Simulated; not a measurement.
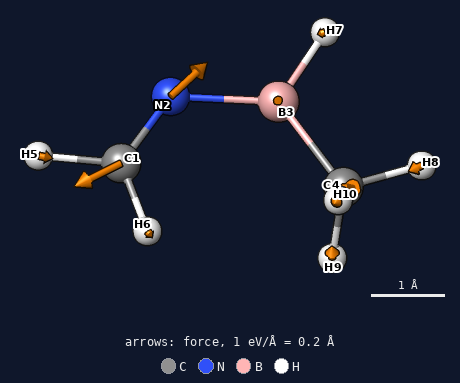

Starting geometry of C2H6BN with the computed forces as orange arrows. A ball-and-stick model, seen at a tilt.

The run was meant to prepare an end point of a later path (torsion) calculation, from a guessed geometry; whether the relaxed structure still is that end point isn't judged here.

The calculation used an electronic-structure code, RKS PBE0/def2-SVPD. (no spin polarisation; force threshold 0.015 eV/Å; at most 40 steps)

> Is this structure relaxed? If not, where do the atoms go?

It isn't relaxed: the largest force vector, on C1, is 3.91 eV/Å. The final displacements have little in common with the starting forces (cosine between the two patterns 0.00). Over 25 accepted moves (30 points after the start) the energy falls by 113.0 kJ/mol. The largest force component goes from 3.3 to 0.0027 eV/Å. The line search rejected the trial steps at points 14, 18, 21, 23, 26 of the run, counted from 0. The largest move after the best rigid fit is that of H6, 1.56 Å. Largest moves by element: H 1.56 Å, N 0.70 Å, B 0.37 Å, C 0.34 Å. Among the contacts that change: N2–B3 1.489 → 1.363 Å, C1–H5 1.147 → 1.103 Å, C4–H8 1.137 → 1.102 Å, C1–N2 1.225 → 1.246 Å. Among the angles between lasting bonds that change: C1–N2–B3 122.1° → 179.8°, C4–B3–H7 114.2° → 121.4°, N2–C1–H6 127.2° → 121.6°. Among other motions, groups turn about B3–C4 by about 60°.

Run time: the PBE0/def2-SVPD relaxation behind this (10 atoms in its input) took 58 s of wall time on 2 threads of Intel Xeon Platinum 8488C (Sapphire Rapids), with a peak memory of 0.27 GiB. Launch command: `dft run input.yaml --threads 2 --pin off --max-ram 3072MiB --backend cpu --events-out ev --progress --plain --runs-dir out`. The host was shared with other jobs. The program was a development build.
